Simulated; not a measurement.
The compound is Cs2IrCl6 (started from the K2PtCl6 type) (Fm-3m).

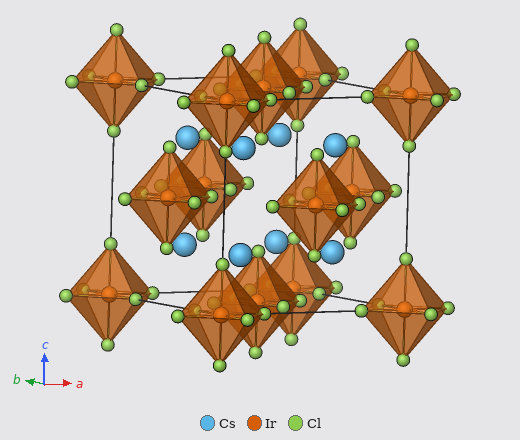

The structure (caesium blue, iridium orange, chlorine green). Some periodic images of atoms are drawn too.

The structure was built from a prototype and need not be the compound's stable phase.

Symmetry: Fm-3m, No. 225, cubic system. The conventional cell has a = 9.792 Å, b = 9.792 Å, c = 9.792 Å, α = 90.00°, β = 90.00°, γ = 90.00°. Cs has 12 Cl at 3.46 Å nearest. Nearest to Ir lie 6 Cl at 2.31 Å. Nearest to Cl lie 1 Ir at 2.31 Å and 4 Cs at 3.46 Å. Farther neighbours and most contacts between anions are not listed.

```cif
data_structure
_symmetry_space_group_name_H-M 'P 1'
_symmetry_Int_Tables_number 1
_cell_length_a 6.9242
_cell_length_b 6.9242
_cell_length_c 6.9242
_cell_angle_alpha 60.000
_cell_angle_beta 60.000
_cell_angle_gamma 60.000
_cell_volume 234.75
loop_
_atom_site_label
_atom_site_type_symbol
_atom_site_fract_x
_atom_site_fract_y
_atom_site_fract_z
_atom_site_occupancy
Cs1 Cs 0.25000 0.25000 0.25000 1
Cs2 Cs 0.75000 0.75000 0.75000 1
Ir3 Ir 0.00000 0.00000 0.00000 1
Cl4 Cl 0.23560 0.23560 0.76440 1
Cl5 Cl 0.76440 0.76440 0.23560 1
Cl6 Cl 0.23560 0.76440 0.23560 1
Cl7 Cl 0.76440 0.23560 0.76440 1
Cl8 Cl 0.76440 0.23560 0.23560 1
Cl9 Cl 0.23560 0.76440 0.76440 1
```

The structure was relaxed with LDA. The structure type comes from a generator and need not be one that this composition takes. The structure was generated from a model, not taken from a measurement. The runs that relaxed it are not among those shown. The program's search for lower electronic states was switched off, so nothing shows that the state found is the lowest. Spin-orbit coupling is left out unless a run names it. PAW set soft_2, made with PBE.

A constrained-RPA run (non-magnetic LDA; Ir t2g + anion p, bands v21 to v1, 2×2×2 mesh, medium accuracy) builds 21 functions on bands 5.8 eV wide, with 41.0 electrons in the window. The bare on-site interaction is 14.7 eV and the bare J 0.61 eV.

Estimate U, U′ and J.

On the Ir t2g shell, U = 4.50 eV (31 % of the bare value), U′ = 3.59 eV, J = 0.43 eV.

The parent state is non-magnetic and the interaction static (zero frequency); U depends on the window and the orbitals, so it belongs to this model alone. Spin-orbit coupling, which is strong for atoms this heavy, is left out. A window that holds the anion p bands defines a model with explicit ligands; its U belongs to that model and is not the U of DFT+U. Coarse meshes can leave U off its limit, most where the target bands are metallic.

Measured cost: 2.3 min on 4 threads of Arm Neoverse V1, shared host (SCF and constrained RPA, LDA, Cs2IrCl6, 9 atoms, k-mesh 4×4×4, cutoff 420 eV, screening k-mesh 2×2×2).

[Paths, hosts, dates, memory and timing lines, banners, echoed tables and standing remarks are left out of the program output.]

[Logs are printed without paths, hosts, clocks, repeated set-up lines and the standing remarks that a program may print on its own settings, such as how far it seeks lower states.]

[Runs of the session that timed out or met a known fault of the program may be left out.]

[Hosts, paths, dates, database ids (printed as entryN), source tags and the programs' standing remarks are cut or masked in the printed files.]
